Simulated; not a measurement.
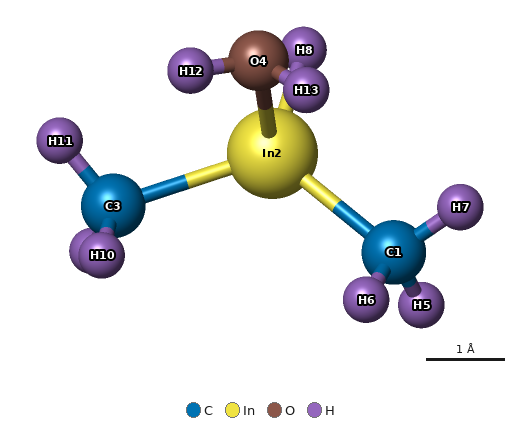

The structure as given in the input (ball-and-stick view, seen at a tilt; atoms are numbered from 1 in the order of the input). Sticks mark near contacts. Bond lengths as drawn: C–H 1.09 Å, C–In 2.17 Å, H–In 1.73 Å, H–O 0.96 Å and In–O 2.47 Å.

# C$_{2}$H$_{9}$InO: one change and its effect

System: C$_{2}$H$_{9}$InO.
Method of run 1: RKS PBE0-D4/def2-TZVPP.

The geometry comes from this level: PBE0-D4/def2-TZVP. Text and figures count atoms from 1; the logs count them from 0 in places.

Input file, run 1:
```yaml
crystal:
  periodic: [false, false, false]
  atoms:
    - {symbol: C, position_ang: [-1.120780, 1.581063, -0.489970]}
    - {symbol: In, position_ang: [-0.297864, -0.411449, -0.749018]}
    - {symbol: C, position_ang: [1.828002, -0.705436, -0.419212]}
    - {symbol: O, position_ang: [-0.805032, -0.994411, 1.595947]}
    - {symbol: H, position_ang: [-1.077814, 2.133298, -1.432075]}
    - {symbol: H, position_ang: [-0.558433, 2.153117, 0.251949]}
    - {symbol: H, position_ang: [-2.169723, 1.540949, -0.186410]}
    - {symbol: H, position_ang: [-1.229971, -1.638592, -1.544104]}
    - {symbol: H, position_ang: [2.380845, -0.541156, -1.347677]}
    - {symbol: H, position_ang: [2.218117, -0.005117, 0.323450]}
    - {symbol: H, position_ang: [2.041817, -1.725839, -0.091682]}
    - {symbol: H, position_ang: [0.012913, -1.183716, 2.065753]}
    - {symbol: H, position_ang: [-1.201776, -0.237612, 2.038046]}
basis:
  gaussian: {orbitals: def2-TZVPP}
hamiltonian: {xc: pbe0, dispersion: d4}
output: {orbitals: {seedname: orbitals}}
```

Hardware: 4 CPU threads, shared host.

Output (run 1):
```
Functional definition: PBE0
  parameter a = 0.25
  parameter kappa = 0.804
  parameter beta = 0.06672455060314922
  exchange = (1 - a)*pbe_x(kappa = kappa, mu = beta*pi^2/3) + a*exact_x
  correlation = pbe_c(beta = beta)
1523 factors; their error is unknown
mean field evaluation 1: about -9423.0005 eV, gradient 8.6e1 eV
mean field evaluation 2: about -9411.9837 eV, gradient 1.1e2 eV
mean field evaluation 4: about -9438.3480 eV, gradient 5.0e0 eV
mean field evaluation 8: about -9438.4020 eV, gradient 3.5e-2 eV
mean field evaluation 16: about -9438.4436 eV, gradient 2.3e-5 eV
mean field -9438.44358139 eV, -346.8564040091 hartree, gradient 2.3e-5 eV, S^2 0.000000; 0 other end points of the search recorded, 0 dependent functions left out
reference -9438.44362282 eV, -346.8564055318 hartree; 25, 25 occupied and 244, 244 virtual orbitals, 1523 factors
Total energy: -9438.62629790 eV, -346.8631187173 hartree
```

For run 2 the input was changed thus:
```diff
-  gaussian: {orbitals: def2-TZVPP}
+  gaussian: {orbitals: "def2-QZVPP.json"}
```

How does run 2 compare with run 1?

The total energy of run 2 is 7.1 kcal/mol lower, which measures the change of settings and not a stability. The LUMO goes from −0.47 to −0.65 eV. The basis functions go from 269 to 523.

Output (run 2):
```
Functional definition: PBE0
  parameter a = 0.25
  parameter kappa = 0.804
  parameter beta = 0.06672455060314922
  exchange = (1 - a)*pbe_x(kappa = kappa, mu = beta*pi^2/3) + a*exact_x
  correlation = pbe_c(beta = beta)
1598 factors; their error is unknown
mean field evaluation 1: about -9422.0444 eV, gradient 9.0e1 eV
mean field evaluation 2: about -9409.3746 eV, gradient 1.1e2 eV
mean field evaluation 4: about -9438.6375 eV, gradient 5.9e0 eV
mean field evaluation 8: about -9438.7058 eV, gradient 4.7e-2 eV
mean field evaluation 16: about -9438.7505 eV, gradient 3.4e-5 eV
mean field -9438.75049864 eV, -346.8676830102 hartree, gradient 3.4e-5 eV, S^2 0.000000; 0 other end points of the search recorded, 0 dependent functions left out
reference -9438.75054408 eV, -346.8676846799 hartree; 25, 25 occupied and 498, 498 virtual orbitals, 1598 factors
Total energy: -9438.93321916 eV, -346.8743978654 hartree
```

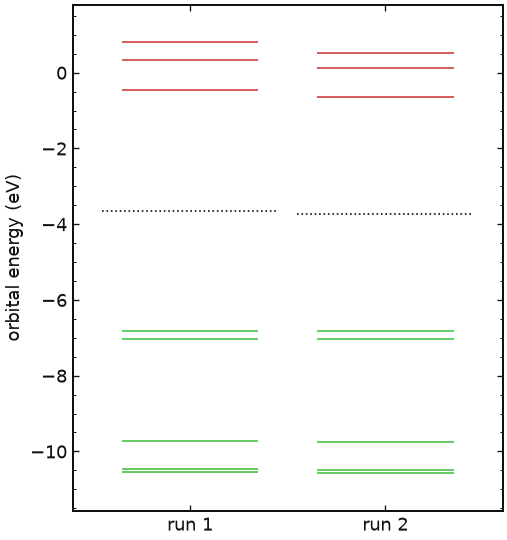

The five highest filled and three lowest empty orbital energies of the two runs; the dotted lines part filled from empty levels. The HOMO–LUMO gap is 6.34 eV in run 1 and 6.18 eV in run 2.

The two runs side by side:

```tsv
quantity	run 1	run 2
outcome	converged	converged
total energy (hartree)	−346.863119	−346.874398
HOMO (eV)	−6.81	−6.83
LUMO (eV)	−0.47	−0.65
basis functions	269	523
wall time (shared host)	1.4 s	3.7 s
```
